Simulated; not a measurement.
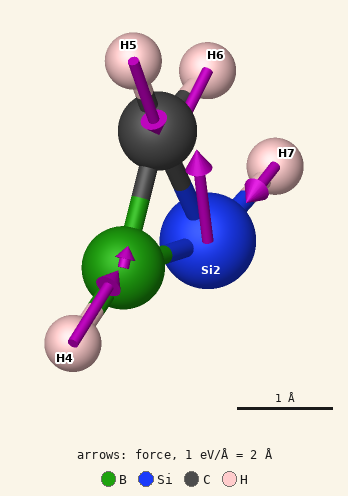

Starting geometry of CH$_{4}$BSi (charge +1) with the computed forces as purple arrows. Style: ball-and-stick. Shown from a free direction.

All numbers below come from RKS PBE0-D4/def2-TZVP. (force threshold 0.005 eV/Å; at most 200 steps)

Is this structure relaxed? If not, where do the atoms go?

It isn't relaxed: the largest force vector, on an H atom, is 0.59 eV/Å. The atoms end up moving mostly along the starting forces (cosine between the two patterns 0.90). After 5 geometry steps the energy has fallen by 0.91 kcal/mol. Largest force component: 0.46 eV/Å at the start, 0.0013 eV/Å at the end. The atom that moves furthest after the best rigid fit is the Si atom (0.049 Å). By element the largest moves are Si 0.049 Å, H 0.031 Å, B 0.015 Å, C 0.015 Å. Some distances before and after: C–Si 1.966 → 1.919 Å, B–Si 1.877 → 1.850 Å, B–H 1.197 → 1.175 Å, H–Si 1.504 → 1.484 Å. Among the angles between lasting bonds that change: B–Si–H 156.8° → 160.5°, C–Si–H 111.3° → 114.3°, Si–B–H 146.3° → 149.2°. Cost: 9.5 s on 2 threads of Arm Neoverse V2, on a shared host.
